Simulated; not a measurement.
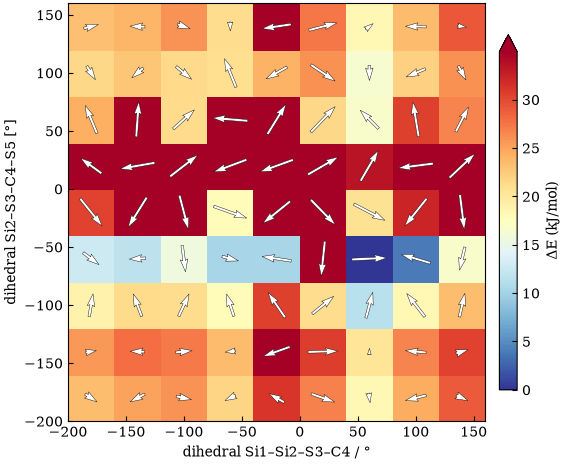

Energy landscape of CH8S2Si2, SMILES [SiH3][SiH2]SCS. 
- The first coordinate is: dihedral Si1–Si2–S3–C4; the second: dihedral Si2–S3–C4–S5.
- Nothing is relaxed (all other coordinates rigid).
- The scan uses a 9 × 9 grid.
- Points are written as (first, second).
- All energies are given in kJ/mol relative to the lowest grid point.
- Energies and slopes of some neighbouring points disagree (a jump in structure or state, or too coarse a mesh).
- Theory: RKS PBE-D4/def2-SVP.

The picture shows one coloured cell a grid point, arrows along the force (downhill), their lengths compressed, one colour for all values above the top of the scale. 

Question: Describe this landscape.

Answer: The lowest grid point is at (60°, −60°). Some other grid points that lie below all their computed neighbours, which need not make them true minima: (−60°, −60°) (10 kJ/mol higher); (−140°, −60°) (12 kJ/mol higher); (60°, 100°) (16 kJ/mol higher). The highest grid point, (−20°, 20°), lies 755 kJ/mol above the lowest.

Each point was launched as `dft run input.yaml --threads 1 --pin off --max-ram 2560MiB --backend cpu --events-out ev --progress --plain --runs-dir out`. The whole map (81 points run) took 12 min on 1 thread of Arm Neoverse V2 (shared host).
